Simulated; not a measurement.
# Calculations on H10CO5

**1. Relaxation**

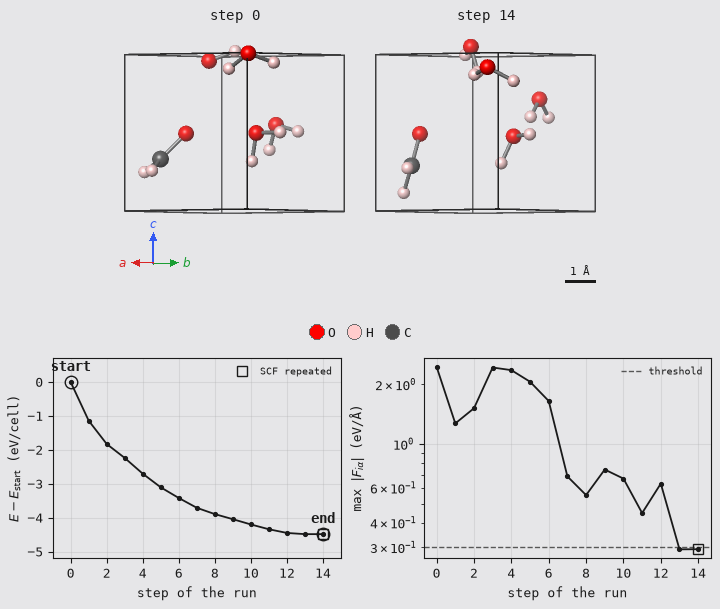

First and last geometry of a relaxation of an amorphous cell of composition H10CO5, with the history of the run. A ball-and-stick model of the cell of the calculation, seen from a free direction.

The cell holds 4 H2O + 1 H2CO. The run prepares the start of a later molecular dynamics calculation, from a guessed geometry.

The calculation used an electronic-structure code, DFT PBE, scalar-relativistic, plane waves, PAW.

Input file:
```yaml
crystal:
  lattice:
    - [5.251171, 0.0, 0.0]
    - [0.0, 5.251171, 0.0]
    - [0.0, 0.0, 5.251171]
  atoms:
    - { symbol: O, position: [0.5154006, 0.3050477, 0.9635864] }
    - { symbol: H, position: [0.368601, 0.1938207, 0.9735498] }
    - { symbol: H, position: [0.4527739, 0.4672203, 1.0252209] }
    - { symbol: O, position: [0.0548003, 0.4858781, 0.5600212] }
    - { symbol: H, position: [0.0537713, 0.6649489, 0.5158233] }
    - { symbol: H, position: [0.0140641, 0.4005894, 0.4016316] }
    - { symbol: O, position: [0.55215, 0.7188223, 0.4968661] }
    - { symbol: H, position: [0.5384449, 0.9027294, 0.5002149] }
    - { symbol: H, position: [0.5431154, 0.676662, 0.3175291] }
    - { symbol: O, position: [0.9688121, 0.983718, 0.9970323] }
    - { symbol: H, position: [0.8170644, 1.0710264, 0.9389744] }
    - { symbol: H, position: [0.9694618, 0.8264722, 0.9006258] }
    - { symbol: O, position: [0.6409973, 0.2165064, 0.4980604] }
    - { symbol: C, position: [0.7606786, 0.1028534, 0.3345173] }
    - { symbol: H, position: [0.9415372, 0.1764858, 0.2567351] }
    - { symbol: H, position: [0.6950859, -0.080239, 0.2547901] }
basis:
  ecutwfc: 420.0
kpoints:
  mp_grid: { grid: [1, 1, 1] }
hamiltonian:
  xc: pbe
scf:
  occupations: { method: fermi_dirac, width: 0.02 }
  lower_state_search: "off"
relax:
  f_tol: 0.3
  max_steps: 15
  adjacent_minimum: "off"
output:
  write_density: true
  write_potential: true
  elf: true
  volumetric_format: npy
```

Command:
```bash
dft run input.yaml --threads 1 --pin off --max-ram 3072MiB --backend cpu --events-out ev --progress --plain --runs-dir out
```

### What do the curves and the structures tell?

It converged. The largest moves, 1.57 Å, are those of H6 and H11. H6 goes along [−3 1 3]. By element the largest moves are H 1.57 Å, O 1.19 Å, C 0.23 Å. The lattice vectors keep their values. Some distances before and after: O4–H5 0.969 → 0.998 Å, O10–H11 0.969 → 0.990 Å, C14–H16 1.104 → 1.121 Å, O10–H12 0.969 → 0.978 Å. Among the angles between lasting bonds that change: H8–O7–H9 104.0° → 108.9°, H11–O10–H12 104.0° → 107.1°. Over 13 accepted moves (14 points after the start) the energy falls by 4.481 eV per cell of the calculation. Largest force component: 2.5 eV/Å at the start, 0.29 eV/Å at the end. 1 step only repeated the SCF at the same geometry.

Limits of the set-up: the periodic images lie only 5.3 Å apart, so the values are limited by the cell's size.

**2. Dynamics**

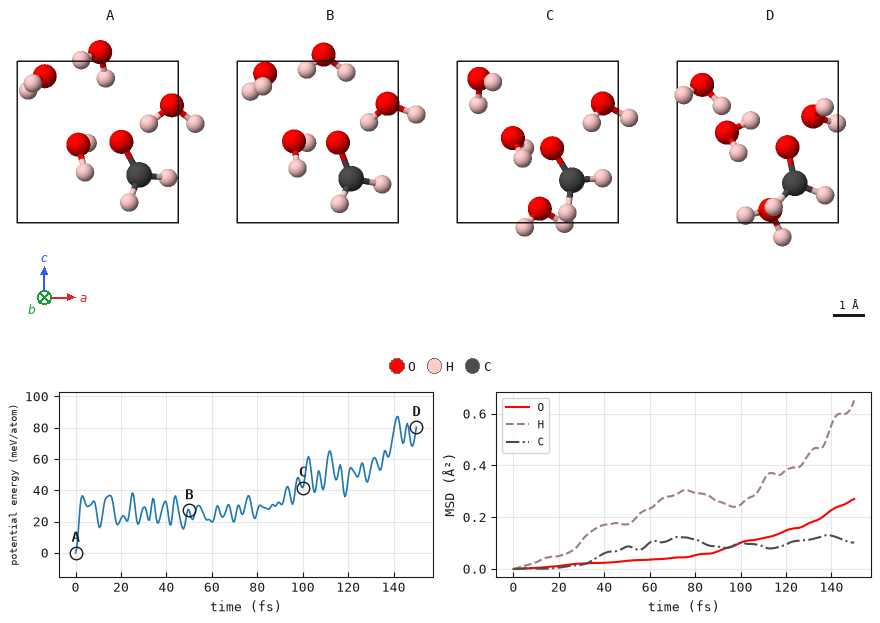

Molecular dynamics of a periodic cell with 4 H2O + 1 H2CO at 1.171 g/cm³, 150 fs long. Frames (A at 0 fs, B at 50 fs, C at 100 fs, D at 150 fs) and the history of the run. Style: ball-and-stick. Shown: the simulation cell, along the b axis. Atoms that leave the cell re-enter on the other side.

Method: DFT PBE, scalar-relativistic, plane waves, PAW. Settings: plane-wave cutoff 420 eV; k-point mesh 1 × 1 × 1; Fermi-Dirac smearing 0.02 eV; Langevin thermostat (NVT); set temperature 500 K; time step 0.5 fs; friction 0.02 per fs.

Q: Describe the run.

A: In the second half of the run the atoms are, in the root-mean-square, this far from where they began (common drift taken out): H 0.61 Å, O 0.37 Å, C 0.32 Å. The heavy atoms stay within a fraction of a molecule's size of their starting places, while the hydrogen atoms travel further, as molecules turn; so short a run doesn't tell a liquid from a solid. Over the second half the temperature averages 510 K (spread ±119 K). The potential energy still changes at the end, so equilibrium isn't shown. The potential energy in the second half lies on average 49.7 meV per atom above the first frame.

Limits of the set-up: the periodic images lie only 5.3 Å apart, so the values are limited by the cell's size.

The run took 2.1 min on 1 thread of Intel(R) Xeon(R) Platinum 8488C (Sapphire Rapids), with other jobs on the host, peak memory 0.35 GiB.

**3. Dynamics**

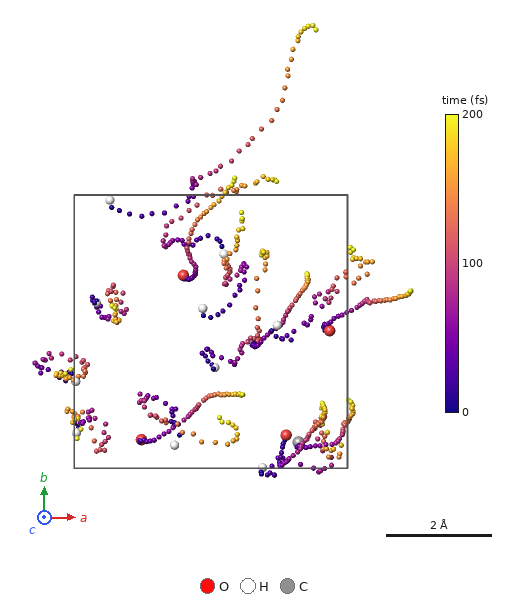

First-principles dynamics of a periodic cell with 4 H2O + 1 H2CO at 1.171 g/cm³, 200 fs long. It starts from the last geometry of an earlier run, with fresh velocities. Dots mark each atom's position at evenly spaced times, coloured by time; spheres stand at the starting positions. Seen along the c axis in the simulation cell.

Computed with DFT PBE, scalar-relativistic, plane waves, PAW. Run with plane-wave cutoff 420 eV; k-point mesh 1 × 1 × 1; Fermi-Dirac smearing 0.02 eV; Langevin thermostat and barostat (NPT); set temperature 500 K; time step 0.5 fs; friction 0.01 per fs; target pressure 0 GPa.

Input file:
```yaml
crystal:
  lattice:
    - [5.251171, 0.0, 0.0]
    - [0.0, 5.251171, 0.0]
    - [0.0, 0.0, 5.251171]
  atoms:
    - { symbol: O, position: [0.66922521, 0.46529126, 1.10357986] }
    - { symbol: H, position: [0.51470009, 0.36857422, 1.06836634] }
    - { symbol: H, position: [0.74328072, 0.52308832, 0.9343278] }
    - { symbol: O, position: [-0.06529851, 0.50341715, 0.6828377] }
    - { symbol: H, position: [0.0809243, 0.6057114, 0.63979034] }
    - { symbol: H, position: [0.00555668, 0.31755397, 0.74063098] }
    - { symbol: O, position: [0.39945464, 0.70609505, 0.58310148] }
    - { symbol: H, position: [0.54825261, 0.78372807, 0.65835514] }
    - { symbol: H, position: [0.47065748, 0.58514159, 0.45674385] }
    - { symbol: O, position: [1.24591994, 1.10490111, 0.87938703] }
    - { symbol: H, position: [1.36739995, 1.0844757, 0.74848638] }
    - { symbol: H, position: [1.13069517, 0.98137798, 0.81546421] }
    - { symbol: O, position: [0.77544784, 0.12127374, 0.49256697] }
    - { symbol: C, position: [0.82081524, 0.09533274, 0.26863891] }
    - { symbol: H, position: [1.00823574, 0.13041255, 0.19415049] }
    - { symbol: H, position: [0.68930435, 0.00267715, 0.12136661] }
basis:
  ecutwfc: 420.0
kpoints:
  mp_grid: { grid: [1, 1, 1] }
hamiltonian:
  xc: pbe
scf:
  occupations: { method: fermi_dirac, width: 0.02 }
  lower_state_search: "off"
md:
  timestep: 0.5
  n_steps: 400
  ensemble: npt_langevin
  temperature: 500.0
  initial_velocities: maxwell_boltzmann
  seed: 611813
  friction: 0.01
  pressure: 0.0
  fix_cell: []
```

Command:
```bash
dft run input.yaml --threads 1 --pin off --max-ram 3072MiB --backend cpu --events-out ev --progress --plain --runs-dir out
```

What do the traces tell about the motion?

Answer. In the second half of the run the atoms are, in the root-mean-square, this far from where they began (common drift taken out): H 1.24 Å, O 0.65 Å, C 0.24 Å. The heavy atoms stay within a fraction of a molecule's size of their starting places, while the hydrogen atoms travel further, as molecules turn; so short a run doesn't tell a liquid from a solid.

Limits of the set-up: the periodic images lie only 5.3 Å apart, so the values are limited by the cell's size.

Cost: 5.3 min on 1 thread of Intel(R) Xeon(R) Platinum 8488C (Sapphire Rapids) (shared host), peak memory 0.41 GiB.
